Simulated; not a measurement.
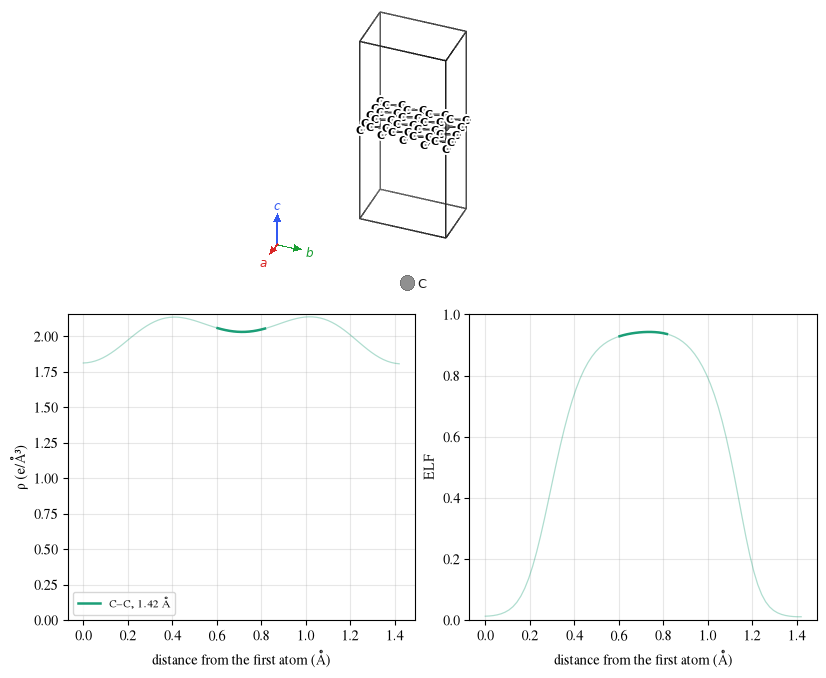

The picture shows: C. Valence pseudo-density and ELF along straight lines between neighbouring atoms. Thin, pale parts lie inside the atomic spheres. The structure is drawn too.

All numbers below come from DFT PBE, scalar-relativistic, plane waves, PAW.

The density is the valence pseudo-density of a PAW calculation; it isn't the true density close to the nuclei.

```cif
data_structure
_symmetry_space_group_name_H-M 'P 1'
_symmetry_Int_Tables_number 1
_cell_length_a 9.8440
_cell_length_b 9.8440
_cell_length_c 16.0000
_cell_angle_alpha 90.000
_cell_angle_beta 90.000
_cell_angle_gamma 60.000
_cell_volume 1342.75
loop_
_atom_site_label
_atom_site_type_symbol
_atom_site_fract_x
_atom_site_fract_y
_atom_site_fract_z
_atom_site_occupancy
C1 C 0.00000 0.00000 0.50000 1
C2 C 0.00000 0.25000 0.50000 1
C3 C 0.00000 0.50000 0.50000 1
C4 C 0.00000 0.75000 0.50000 1
C5 C 0.25000 0.00000 0.50000 1
C6 C 0.25000 0.25000 0.50000 1
C7 C 0.25000 0.50000 0.50000 1
C8 C 0.25000 0.75000 0.50000 1
C9 C 0.50000 0.00000 0.50000 1
C10 C 0.50000 0.25000 0.50000 1
C11 C 0.50000 0.50000 0.50000 1
C12 C 0.50000 0.75000 0.50000 1
C13 C 0.75000 0.00000 0.50000 1
C14 C 0.75000 0.25000 0.50000 1
C15 C 0.75000 0.50000 0.50000 1
C16 C 0.75000 0.75000 0.50000 1
C17 C 0.08333 0.08333 0.50000 1
C18 C 0.08333 0.33333 0.50000 1
C19 C 0.08333 0.58333 0.50000 1
C20 C 0.08333 0.83333 0.50000 1
C21 C 0.33333 0.08333 0.50000 1
C22 C 0.33333 0.33333 0.50000 1
C23 C 0.33333 0.58333 0.50000 1
C24 C 0.33333 0.83333 0.50000 1
C25 C 0.58333 0.08333 0.50000 1
C26 C 0.58333 0.33333 0.50000 1
C27 C 0.58333 0.58333 0.50000 1
C28 C 0.58333 0.83333 0.50000 1
C29 C 0.83333 0.08333 0.50000 1
C30 C 0.83333 0.33333 0.50000 1
C31 C 0.83333 0.58333 0.50000 1
C32 C 0.83333 0.83333 0.50000 1
```

> What can be read from the curves?

C–C (1.42 Å): ρ at the midpoint is about 2 e/Å³; the ELF peaks at about 0.95 between the atoms.

Run time: the PBE single point behind this (32 atoms in its input) took 2 min (wall time) on 8 threads of Arm Neoverse V1, with a peak memory of 5.9 GiB. Launch command: `dft run input.yaml --threads 8 --pin off --max-ram 20480MiB --backend cpu --events-out ev --progress --plain --runs-dir out`. The host was shared, and the program was a development build.
